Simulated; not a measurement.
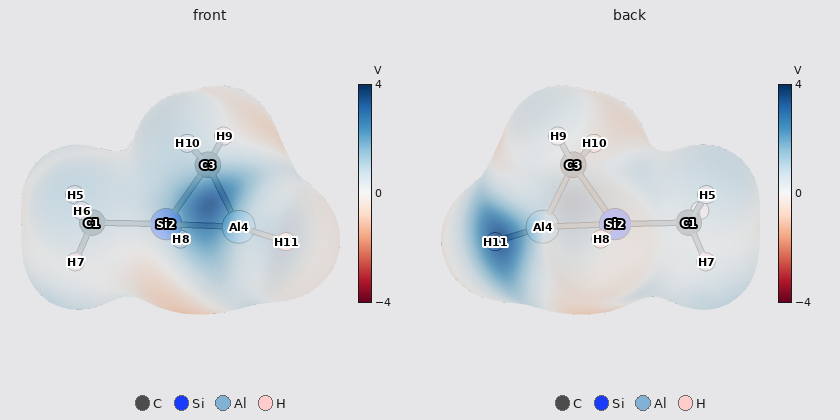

C2H7AlSi. The molecular electrostatic potential painted on the density surface at 0.002 e/bohr³, seen from the front and from behind; the colour scale runs from red (negative) to blue (positive).

Geometry: PBE0-D4/def2-TZVP.

Level of theory: RKS PBE0-D4/def2-TZVPP.

| atom | x (Å) | y (Å) | z (Å) |
| --- | --- | --- | --- |
| C | -1.0725 | 1.5367 | -0.2309 |
| Si | -0.0200 | 0.0437 | -0.6535 |
| C | 1.2007 | -0.6575 | 0.6393 |
| Al | 0.0892 | -2.1657 | 0.0746 |
| H | -0.4522 | 2.4359 | -0.1800 |
| H | -1.5685 | 1.4038 | 0.7323 |
| H | -1.8419 | 1.6925 | -0.9907 |
| H | 0.6856 | 0.2578 | -1.9519 |
| H | 2.2704 | -0.4611 | 0.5863 |
| H | 0.8453 | -0.4236 | 1.6559 |
| H | -0.0707 | -3.7196 | 0.3393 |

Q: Where is the surface potential most negative and most positive?

A: The most negative region (about −0.8 V) lies over H8, the most positive (about +3.3 V) over Al4.

The PBE0-D4/def2-TZVPP single point behind this (11 atoms in its input) took 3.2 s on 2 threads of AMD EPYC 9B14. Command: `dft run in.yaml --threads 2 --pin off --events-out ev --progress --plain --max-ram 4352MiB`. The host was shared, and the program was a development build.
